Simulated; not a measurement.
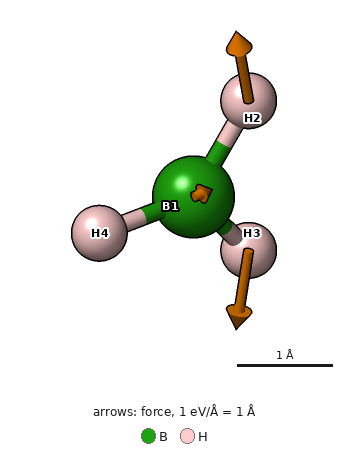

Starting geometry of BH3 with the computed forces as orange arrows. A ball-and-stick model, seen at a tilt.

The run was meant to prepare an end point of a later path (reaction) calculation, from a guessed geometry; whether the relaxed structure still is that end point isn't judged here.

Method: RKS PBE0-D4/def2-SVP.

Input
```yaml
crystal:
  periodic: [false, false, false]
  atoms:
    - { symbol: B, position_ang: [0.257942, 0.0, 0.148937] }
    - { symbol: H, position_ang: [0.394653, 0.0, 1.32465] }
    - { symbol: H, position_ang: [1.344521, 0.0, -0.320464] }
    - { symbol: H, position_ang: [-0.784616, 0.0, -0.453024] }
basis:
  gaussian: { orbitals: def2-SVP }
hamiltonian:
  xc: pbe0
  dispersion: d4
relax:
  f_tol: 0.03
  max_steps: 50
```

Command:
```bash
dft run input.yaml --threads 1 --pin off --max-ram 2048MiB --backend cpu --events-out ev --progress --plain --runs-dir out
```

> Is this structure relaxed? If not, where do the atoms go?

It isn't relaxed: the largest force vector, on H atoms, is 0.97 eV/Å. The atoms end up moving mostly along the starting forces (cosine between the two patterns 0.91). After 2 geometry steps the energy has fallen by 10.5 kJ/mol. The largest force component goes from 0.91 to 0.0035 eV/Å. The largest moves after the best rigid fit, 0.11 Å, are those of H2 and H3. Largest moves by element: H 0.11 Å, B 0.05 Å. Among the contacts that change: B1–H2 1.184 → 1.207 Å. Bond angles that change, for instance: H2–B1–H3 106.7° → 120.0°, H2–B1–H4 126.6° → 120.0°. The run took 0.67 s on 1 thread of Intel(R) Xeon(R) 6975P-C (Granite Rapids), with other jobs on the host, peak memory 0.093 GiB.
